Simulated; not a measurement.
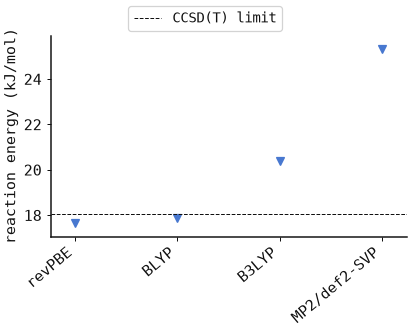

Electronic reaction energy of C₃H₁₀AlN (C[CH2][AlH][CH2]N) + H₂Te ([TeH2]) → CH₅NTe (NC[TeH]) + C₂H₇Al (C[CH2][AlH2]) (SMILES in brackets) at several levels (functionals in def2-TZVPP unless a basis is named), isolated molecules at PBE0-D4 triple-zeta geometries, minima by their frequencies, no zero-point or thermal terms. The line is frozen-core CCSD(T) at the basis limit (MP2 extrapolated from triple and quadruple zeta, plus CCSD(T) less MP2 in a smaller set). The distance of MP2/def2-SVP to the limit includes basis error. Core potentials past Kr.

Question: What range do the values span, the line included?

Answer: From 17.7 kJ/mol (revPBE) to 25.3 kJ/mol (MP2/def2-SVP).

Question: Give the values.

Answer:
| level | kJ/mol | less CCSD(T) limit |
| --- | --- | --- |
| revPBE | 17.7 | −0.4 |
| BLYP | 17.9 | −0.2 |
| B3LYP | 20.4 | 2.3 |
| MP2/def2-SVP | 25.3 | 7.3 |
| CCSD(T) limit | 18.0 | 0.0 |

Known limits of this run: outer-core shells are correlated without core-valence functions, which makes the correlated values less sure; spin-orbit coupling is left out, and with Te it can shift these values; one conformer of each flexible molecule.
